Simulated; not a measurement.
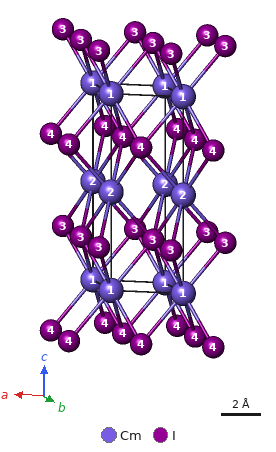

Starting structure of crystalline CmI (built on the LaI-type type) (coarse preliminary run). Style: ball-and-stick. Shown: the cell of the calculation, from a free direction.

Case: volume 34.190 Å^3/atom.

Method: DFT PBEsol, scalar-relativistic, plane waves, PAW.

Input
```yaml
crystal:
  lattice:
    - [3.9075305777, 0.0, 0.0]
    - [-1.9537652888, 3.3840207464, 0.0]
    - [0.0, 0.0, 10.3423516453]
  atoms:
    - { symbol: Cm, position: [0.0, 0.0, 0.0], spin: 7.41 }
    - { symbol: Cm, position: [0.0, 0.0, 0.5], spin: 7.41 }
    - { symbol: I, position: [0.3333333333, 0.6666666667, 0.25] }
    - { symbol: I, position: [0.6666666667, 0.3333333333, 0.75] }
basis:
  ecutwfc: 420
  ecutrho_ratio: 4
kpoints:
  mp_grid: { grid: [6, 6, 2] }
hamiltonian:
  xc: pbesol
scf:
  occupations: { method: gaussian, width: 0.05 }
output:
  forces: true
  stress: true
  eigenvalues: true
  populations: true
magnetization:
  spin_polarized: true
relax:
  f_tol: 0.04
  max_steps: 40
  cell: { stress_tol: 0.4, fix: [volume] }
```

Launched with:
```bash
dft run input.yaml --threads 4 --pin off --max-ram 4096MiB --backend cpu --events-out ev --progress --plain --runs-dir out
```

**Where does the relaxation end?**

No atom moves by more than 0.005 Å relative to the cell. The drawn cell changes at constant volume: a = b 3.908 → 3.927 Å (+0.5 %), c 10.342 → 10.242 Å (−1.0 %). Among the contacts that change: Cm1–I3 3.431 → 3.420 Å. The space group stays P6_3/mmc (No. 194). Over 1 accepted move (2 points after the start) the energy falls by 4.5 meV per cell of the calculation. All forces vanish by symmetry, so only the cell relaxes. The pressure goes from −5.13 to −5.21 GPa. The SCF was repeated once at an unchanged geometry on a basis and grid sized afresh for the cell, which shifted the energy by less than 0.05 meV per cell of the calculation at most. The run may lie on a higher electronic state than the lowest, so the end point isn't shown to be the ground-state structure.

History of the run:

```json
{"step": "0", "E − E(0), meV/atom": "0.00", "pressure, GPa": "-5.13", "note": ""}
{"step": "1", "E − E(0), meV/atom": "-1.13", "pressure, GPa": "-5.21", "note": ""}
{"step": "2", "E − E(0), meV/atom": "-1.12", "pressure, GPa": "-5.21", "note": "same geometry, new basis"}
```

Final geometry:

```xyz
4
Lattice="3.9266 0.0000 0.0000 -1.9633 3.4006 0.0000 0.0000 0.0000 10.2420" Properties=species:S:1:pos:R:3 pbc="T T T"
Cm    3.9266    0.0000    0.0000
Cm    3.9266    0.0000    5.1210
I     0.0000    2.2670    2.5605
I     1.9633    1.1335    7.6815
```

After the run, drawn alike:

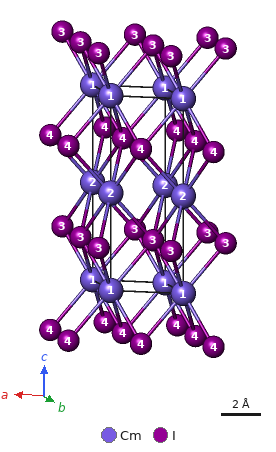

Run time: a run of the PBEsol fixed-volume relaxation behind this (4 atoms in its input) took 7.2 s on 4 threads of Intel Xeon 6975P-C (Granite Rapids), with a peak memory of 0.64 GiB. The host was shared with other jobs. The program was a development build.
